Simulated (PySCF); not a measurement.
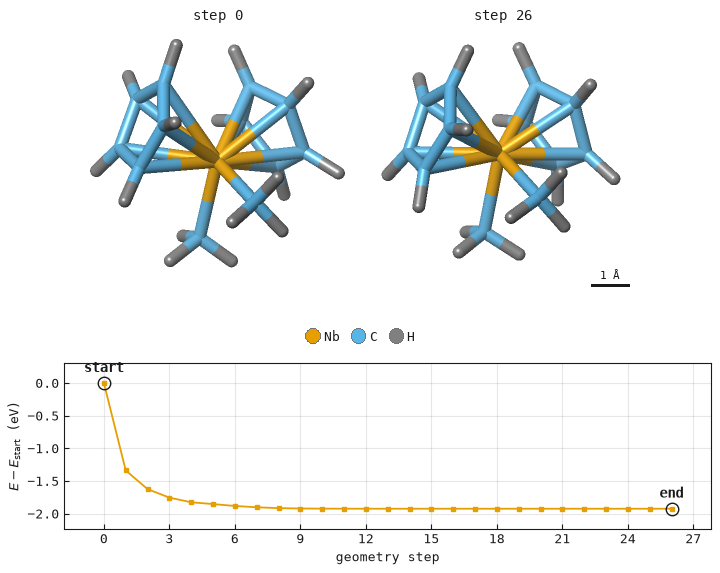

First and last geometry of a relaxation of C₁₂H₁₆Nb (multiplicity 2), with the history of the run. Style: stick. Shown at a tilt.

The start comes from GFN2-xTB. Its atoms were then displaced at random by about 0.03 Å.

All numbers below come from PBE0-D3(BJ)/def2-SVP geometry optimisation, gas phase (PySCF 2.14.0, density-fitted response routines). 

**Read the history and describe the run.**

The run was cut off at its time limit before the relaxation converged, so the last structure is only a point on the way. The atom that moves furthest after the best rigid fit is an H atom (0.41 Å). Largest moves by element: H 0.41 Å, Nb 0.24 Å, C 0.16 Å. Near-neighbour distances that change, for instance: C–Nb 2.698 → 2.418 Å, C–Nb 2.664 → 2.424 Å, C–Nb 2.609 → 2.416 Å, C–Nb 2.589 → 2.397 Å. Among the angles between lasting bonds that change: Nb–C–H 134.9° → 121.0°, Nb–C–C 82.6° → 73.0°, Nb–C–H 128.0° → 119.2°. After 26 geometry steps the energy has fallen by 1.923 eV.

Run time: the PBE0-D3(BJ)/def2-SVP geometry optimisation behind this (29 atoms in its input) was stopped at its time limit after 67 min of wall time on one thread of Arm Neoverse V2, with a peak memory of 2.2 GiB. The host was shared with other jobs, which can slow a run.
